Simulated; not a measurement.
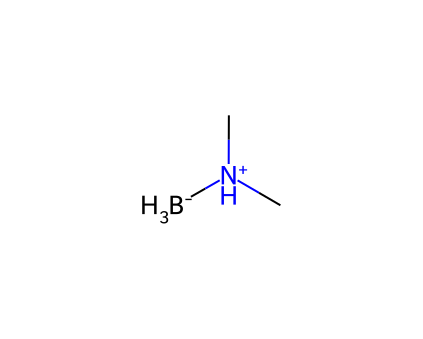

A structural formula.

**Write the SMILES.**

[BH3-][NH+](C)C

**What is the molecular formula?**

C2H10BN.

**An optimisation with PBE0-D4/def2-TZVP gave a structure of which point group?**

Cs.

More results for the same structure follow; atom numbers are the same in all pictures, views and colours differ. Computed geometry: PBE0-D4/def2-TZVP optimisation.

### Geometry

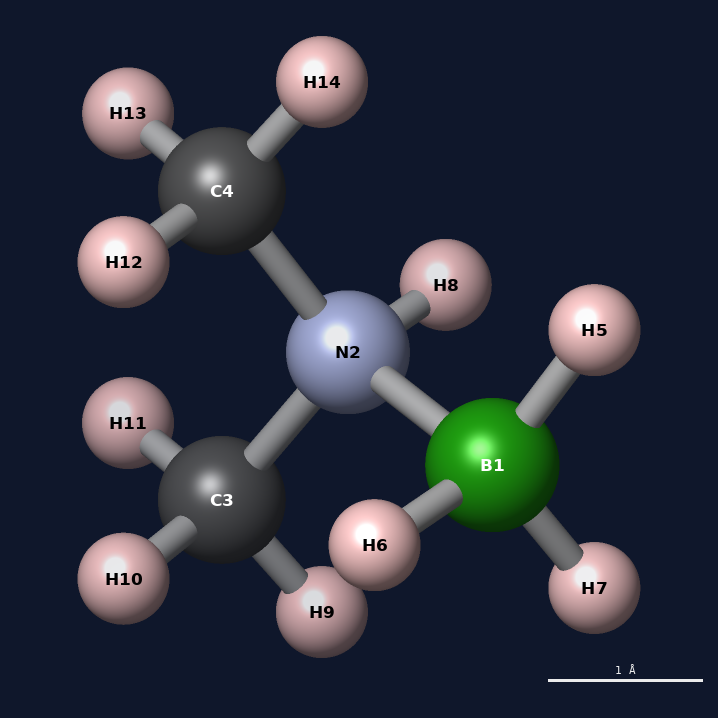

Numbered structure.

Estimate the angles N2–B1–H6, N2–B1–H5, B1–N2–C3, B1–N2–H8, C3–N2–C4, C3–N2–H8, N2–C3–H10, N2–C3–H11, N2–C3–H9.

```json
{"angle": "N2–B1–H6", "degrees": "105.3"}
{"angle": "N2–B1–H5", "degrees": "105.7"}
{"angle": "B1–N2–C3", "degrees": "111.7"}
{"angle": "B1–N2–H8", "degrees": "105.6"}
{"angle": "C3–N2–C4", "degrees": "111.4"}
{"angle": "C3–N2–H8", "degrees": "108.1"}
{"angle": "N2–C3–H10", "degrees": "108.0"}
{"angle": "N2–C3–H11", "degrees": "111.2"}
{"angle": "N2–C3–H9", "degrees": "108.8"}
```

### Charges

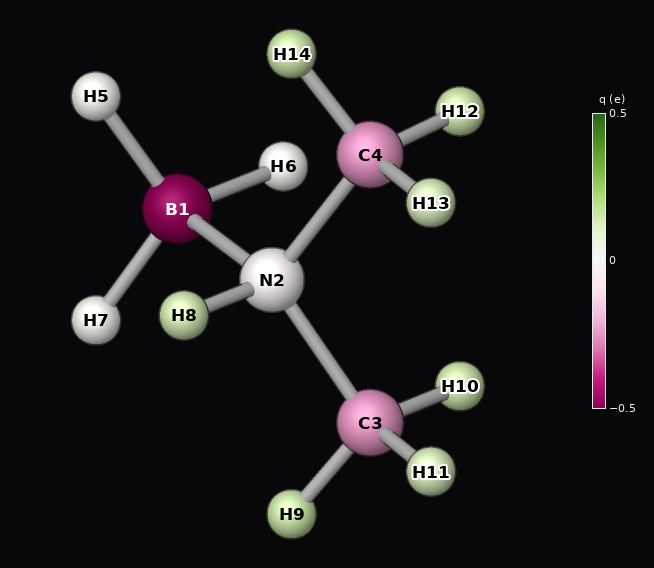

Atoms are coloured by their Mulliken charges. Properties computed with RKS ωB97M-V/def2-TZVPP.

Give the Mulliken charges atom by atom.

```json
{"atom": "B1", "value (e)": "−0.49"}
{"atom": "N2", "value (e)": "−0.02"}
{"atom": "C3", "value (e)": "−0.25"}
{"atom": "C4", "value (e)": "−0.25"}
{"atom": "H5", "value (e)": "0.02"}
{"atom": "H6", "value (e)": "0.02"}
{"atom": "H7", "value (e)": "0.02"}
{"atom": "H8", "value (e)": "0.13"}
{"atom": "H9", "value (e)": "0.15"}
{"atom": "H10", "value (e)": "0.14"}
{"atom": "H11", "value (e)": "0.12"}
{"atom": "H12", "value (e)": "0.14"}
{"atom": "H13", "value (e)": "0.12"}
{"atom": "H14", "value (e)": "0.15"}
```

### Levels of theory compared

Program: an electronic-structure code.

Tabulate HOMO–LUMO gap (eV), dipole (D), HOMO energy (eV) at these levels: B3LYP-D4/def2-TZVPP; PBE-D4/def2-TZVPP; r2SCAN-D4/def2-TZVPP; ωB97M-V/def2-TZVPP.

```
               level  HOMO–LUMO gap (eV)  dipole (D)  HOMO energy (eV)
 B3LYP-D4/def2-TZVPP                7.64        5.15             −7.50
   PBE-D4/def2-TZVPP                5.96        5.08             −6.34
r2SCAN-D4/def2-TZVPP                6.93        5.15             −6.64
  ωB97M-V/def2-TZVPP               11.94        5.21            −10.05
```

### Vibrations

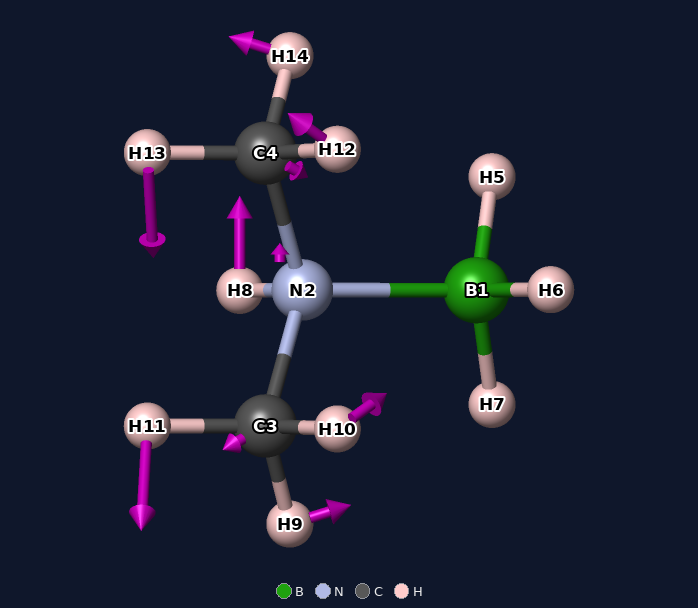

The arrows show one normal mode. Harmonic vibrations computed with RKS PBE0-D4/def2-TZVP at a stationary point of the same level.

**At what wavenumber does it lie?**

1072 cm⁻¹; it is mode 12 of 36 counted from the lowest.

Mulliken values depend strongly on the basis set and can even reverse the polarity of a bond.

Wall time of the runs with 14 atoms in the input: PBE-D4/def2-TZVPP single point, 2.8 s; B3LYP-D4/def2-TZVPP single point, 4.7 s; r2SCAN-D4/def2-TZVPP single point, 5.5 s; wB97M-V/def2-TZVPP single point, 12 s; PBE0-D4/def2-TZVP relaxation, 19 s; PBE0-D4/def2-TZVP vibrational analysis, 2.5 min. They ran on 4 threads of Arm Neoverse V1. Launch command: `dft run in.yaml --threads 4 --pin off --events-out ev --progress --plain --max-ram 10444MiB`. The times give a sense of scale, and aren't a controlled comparison. The hosts were shared with other jobs. The program was a development build.
